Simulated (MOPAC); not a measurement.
# PM6 run of C3H4F4O (SMILES OC(CF)C(F)(F)F)

Aim: the electrostatic solvation energy at fixed shape (COSMO, benzene) of C3H4F4O at PM6, from 2 runs. 

The calculation is run with MOPAC 23.2.5.

6 further runs of the same task are left out: 6 set aside as unsound or not needed.

### Step 1. The molecule

C3H4F4O: 12 atoms, total charge 0, spin state singlet. As SMILES, `OC(CF)C(F)(F)F`. The shape comes from a force field and isn't a relaxed structure. This is one conformer, not always the lowest.

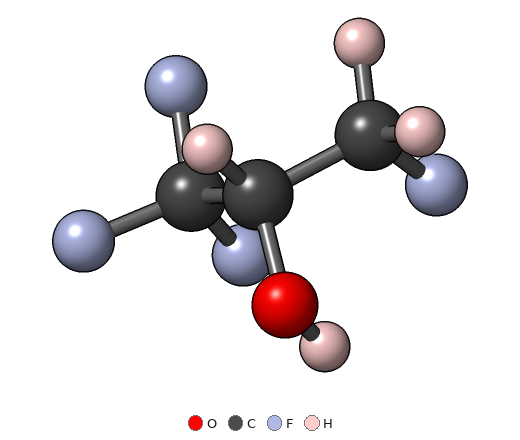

Viewed from a chosen angle; oxygen red, carbon dark grey, fluorine light blue, hydrogen pink.

### Step 2. Energy and forces at PM6

The input, calc.mop:

```
PM6 1SCF BONDS GRADIENTS DISP AUX(PRECISION=6) THREADS=1
C3H4F4O, PM6

O     -1.175700 1    -0.623300 1     1.100600 1
C     -0.093100 1     0.144600 1     0.568600 1
C      0.950300 1    -0.845800 1     0.146800 1
F      0.567500 1    -1.639600 1    -0.827500 1
C     -0.444900 1     1.041200 1    -0.628900 1
F     -1.312800 1     2.034400 1    -0.238300 1
F      0.678900 1     1.665900 1    -1.100900 1
F     -0.986000 1     0.374100 1    -1.623900 1
H     -1.544500 1    -1.129600 1     0.403200 1
H      0.291600 1     0.769400 1     1.411600 1
H      1.240700 1    -1.498100 1     1.019300 1
H      1.905000 1    -0.348200 1    -0.196600 1
```

Started as:

```console
$ mopac calc.mop
```

calc.out:

```text
MOPAC v23.2.5
PM6 CALCULATION RESULTS
[...]
           Empirical Formula: C3 H4 O F4  =    12 atoms
      MOLECULAR POINT GROUP   :   C1
[...]
     SCF FIELD WAS ACHIEVED
[...]
                              SUM =       -250.05177 KCAL/MOL = FINAL HEAT OF FORMATION
          TOTAL ENERGY            =      -2598.32161 EV
          ELECTRONIC ENERGY       =      -8674.39422 EV
          CORE-CORE REPULSION     =       6076.07260 EV
          COSMO AREA              =        130.01 SQUARE ANGSTROMS
          COSMO VOLUME            =        123.05 CUBIC ANGSTROMS
          GRADIENT NORM           =        138.39437          =       39.95101 PER ATOM
          IONIZATION POTENTIAL    =         11.567042 EV
          HOMO LUMO ENERGIES (EV) =        -11.567  0.864
          NO. OF FILLED LEVELS    =         25
          MOLECULAR WEIGHT        =        132.0576         POINT GROUP:  C1
[...]
                             CARTESIAN COORDINATES
   1    O       -1.175700000    -0.623300000     1.100600000
   2    C       -0.093100000     0.144600000     0.568600000
   3    C        0.950300000    -0.845800000     0.146800000
   4    F        0.567500000    -1.639600000    -0.827500000
   5    C       -0.444900000     1.041200000    -0.628900000
   6    F       -1.312800000     2.034400000    -0.238300000
   7    F        0.678900000     1.665900000    -1.100900000
   8    F       -0.986000000     0.374100000    -1.623900000
   9    H       -1.544500000    -1.129600000     0.403200000
  10    H        0.291600000     0.769400000     1.411600000
  11    H        1.240700000    -1.498100000     1.019300000
  12    H        1.905000000    -0.348200000    -0.196600000
[...]
              NET ATOMIC CHARGES AND DIPOLE CONTRIBUTIONS
  ATOM NO.   TYPE          CHARGE      No. of ELECS.   s-Pop       p-Pop
    1          O          -0.482242        6.4822     1.81036     4.67188
    2          C           0.045987        3.9540     1.10918     2.84483
    3          C          -0.177572        4.1776     1.12648     3.05109
    4          F          -0.144322        7.1443     1.96606     5.17826
    5          C           0.416429        3.5836     1.18517     2.39840
    6          F          -0.169108        7.1691     1.97500     5.19411
    7          F          -0.175497        7.1755     1.97414     5.20136
    8          F          -0.145947        7.1459     1.96779     5.17816
    9          H           0.314873        0.6851     0.68513
   10          H           0.189128        0.8109     0.81087
   11          H           0.168230        0.8318     0.83177
   12          H           0.160041        0.8400     0.83996
 DIPOLE           X         Y         Z       TOTAL
 POINT-CHG.     2.190    -0.390     1.591     2.735
 HYBRID        -0.458    -0.196    -0.688     0.849
 SUM            1.732    -0.587     0.904     2.040
[...]
 * JOB ENDED NORMALLY *
[...]
```

It took 0.04 s on 1 thread of Arm Neoverse N1, shared host.

### Step 3. Energy and forces at PM6 (COSMO benzene)

The input, calc.py:

```python
from ase.calculators.mopac import MOPAC
from ase import Atoms

atoms = Atoms(
    ['O', 'C', 'C', 'F', 'C', 'F', 'F', 'F', 'H', 'H', 'H', 'H'],
    positions=[
        [-1.175700, -0.623300, 1.100600],
        [-0.093100, 0.144600, 0.568600],
        [0.950300, -0.845800, 0.146800],
        [0.567500, -1.639600, -0.827500],
        [-0.444900, 1.041200, -0.628900],
        [-1.312800, 2.034400, -0.238300],
        [0.678900, 1.665900, -1.100900],
        [-0.986000, 0.374100, -1.623900],
        [-1.544500, -1.129600, 0.403200],
        [0.291600, 0.769400, 1.411600],
        [1.240700, -1.498100, 1.019300],
        [1.905000, -0.348200, -0.196600],
    ],
)
calc = MOPAC(label="job", method="PM6", task="1SCF GRADIENTS DISP EPS=2.27 PL AUX(PRECISION=6) THREADS=1")
atoms.calc = calc
energy = atoms.get_potential_energy()
print("energy / eV: %.6f" % energy)
print("forces (eV/A):")
for sym, f in zip(atoms.get_chemical_symbols(), atoms.get_forces()):
    print(f"{sym:2s} {f[0]:10.5f} {f[1]:10.5f} {f[2]:10.5f}")
print("dipole (e A):", atoms.get_dipole_moment().round(4))
homo, lumo = calc.get_homo_lumo_levels()
print(f"HOMO {homo:.3f} eV, LUMO {lumo:.3f} eV, gap {lumo - homo:.3f} eV")
```

Started as:

```console
$ export ASE_MOPAC_COMMAND="mopac PREFIX.mop > /dev/null 2>&1"
$ python calc.py
```

Standard output:

```text
energy / eV: -10.960691
forces (eV/A):
O     0.41735    1.48015    0.47753
C    -0.15380   -0.25185    0.56335
C     2.90912    0.56018    1.75839
F    -0.93882   -1.62750   -1.97900
C     0.07137    1.57304    1.30412
F     1.08039   -1.01678   -1.14790
F    -1.60980   -0.26347    0.10570
F    -0.41087    0.46139   -0.82268
H    -0.90740   -0.94918   -0.63881
H    -0.21103    0.05311    0.32844
H    -0.08804    0.08227   -0.10058
H    -0.15847   -0.10135    0.15144
dipole (e A): [ 0.3968 -0.1224  0.203 ]
HOMO -11.598 eV, LUMO 0.850 eV, gap 12.448 eV
```

The calculator wrote job.mop:

```
PM6 1SCF GRADIENTS DISP EPS=2.27 PL AUX(PRECISION=6) THREADS=1 RELSCF=0.0001 
Title: ASE calculation

 O  -1.1757 1 -0.6233 1 1.1006 1
 C  -0.0931 1 0.1446 1 0.5686 1
 C  0.9503 1 -0.8458 1 0.1468 1
 F  0.5675 1 -1.6396 1 -0.8275 1
 C  -0.4449 1 1.0412 1 -0.6289 1
 F  -1.3128 1 2.0344 1 -0.2383 1
 F  0.6789 1 1.6659 1 -1.1009 1
 F  -0.986 1 0.3741 1 -1.6239 1
 H  -1.5445 1 -1.1296 1 0.4032 1
 H  0.2916 1 0.7694 1 1.4116 1
 H  1.2407 1 -1.4981 1 1.0193 1
 H  1.905 1 -0.3482 1 -0.1966 1
```

Wall time 0.26 s (1 thread of Arm Neoverse N1, shared host).

### Step 4. Summary of results

At PM6:

```
                                                 quantity            value
                                  gas phase: total energy     -95.48656 Eh
                                 gas phase: dipole moment           2.04 D
                                   gas phase: HOMO energy        -11.57 eV
                                   gas phase: LUMO energy          0.86 eV
                                 gas phase: HOMO–LUMO gap         12.43 eV
     gas phase: heat of formation at this unrelaxed shape  -250.1 kcal/mol
                      gas phase: largest force on an atom       3.482 eV/Å
                             COSMO, benzene: total energy     -95.49087 Eh
                            COSMO, benzene: dipole moment           2.22 D
                              COSMO, benzene: HOMO energy        -11.60 eV
                              COSMO, benzene: LUMO energy          0.85 eV
                            COSMO, benzene: HOMO–LUMO gap         12.45 eV
COSMO, benzene: heat of formation at this unrelaxed shape  -252.8 kcal/mol
                 COSMO, benzene: largest force on an atom       3.445 eV/Å
         energy change from gas to solvent at fixed shape        -0.117 eV
```

In words: The solvent model (COSMO, benzene) lowers the energy by 0.12 eV (−11.3 kJ/mol) at the same shape. It holds the electrostatic part alone, without cavity or dispersion terms. The largest force (COSMO, benzene) is 3.45 eV/Å: the shape isn't a stationary point for this species at this level. The largest force (gas phase) is 3.48 eV/Å: the shape isn't a stationary point for this species at this level.
